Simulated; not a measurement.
# Cs on the Re(0001) surface

Cs atoms on one face of a Re(0001) slab of four planes, one for every four atoms of the outermost plane. The atoms were relaxed with r²SCAN. Deeper planes are drawn paler.

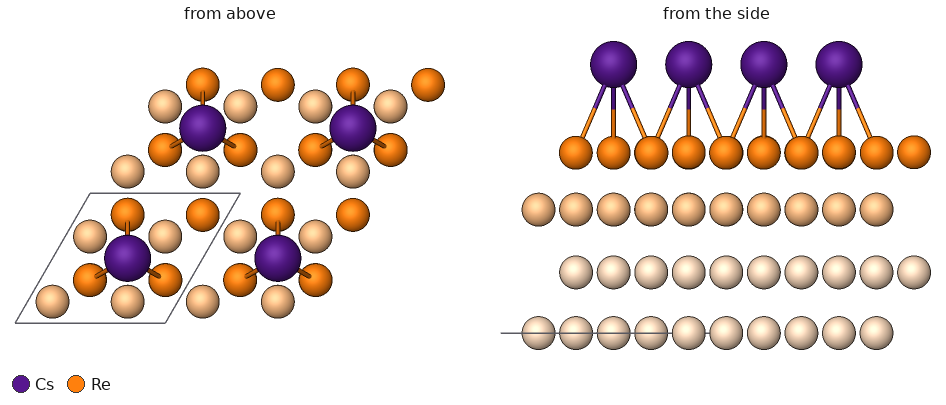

Each Cs sits in a hollow between three atoms, 3.24 Å above the outermost plane of Re, with Cs–Re distances of 3.62 Å. No atom of the second plane lies below it, which makes it the fcc hollow. Whether another site would be lower in energy isn't told by this run.

The run (relaxation of atoms and DOS, r2SCAN, CsRe16, 17 atoms, k-mesh 6×6×1, cutoff 500 eV) took 8.1 min on 4 threads of Arm Neoverse V1, shared host.
